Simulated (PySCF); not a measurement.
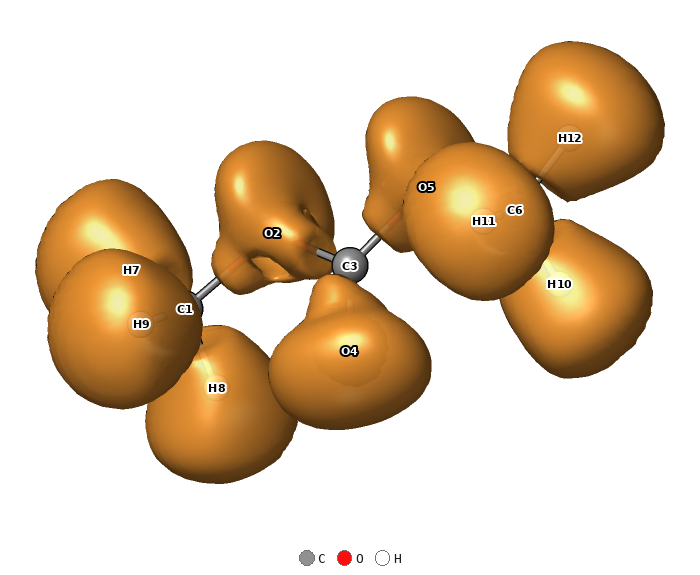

Figure. C$_{3}$H$_{6}$O$_{3}$. Isosurface of the ELF at 0.75 (orange), seen at a tilt. Core shells and regions of very low density are left out.

Geometry: GFN2-xTB.

Theory: B97-2/pcSseg-1, SCF density, in a chloroform solvent model, non-relativistic (PySCF).

```xyz
12

C     2.3240   -0.0428    0.1631
O     1.0660   -0.5470    0.5934
C     0.0003    0.0043    0.0117
O     0.0274    0.8663   -0.8196
O    -1.1002   -0.5619    0.5078
C    -2.3274   -0.0733   -0.0189
H     3.0720   -0.5939    0.7267
H     2.4539   -0.2042   -0.9087
H     2.3978    1.0267    0.3695
H    -2.3733   -0.2379   -1.0971
H    -2.4296    0.9956    0.1786
H    -3.1097   -0.6325    0.4871
```

Where are the electrons localised?

The ELF exceeds this value in six regions around hydrogen nuclei and three regions on O in which the atom's valence shell and bonds are merged.

Values along some short contacts:
C–O (1.20 Å): the ELF peaks at about 0.85 between the atoms (a multiple bond). C–H (1.09 Å): the ELF climbs to about 1 towards the hydrogen, as it does in any bond to H (an ordinary covalent bond to hydrogen).

Time and hardware: the B97-2/pcSseg-1 NMR shielding run behind this (12 atoms in its input) took 13 s on one thread of Intel Xeon Platinum 8488C, with a peak memory of 0.69 GiB. The host was shared, so the time is rough.
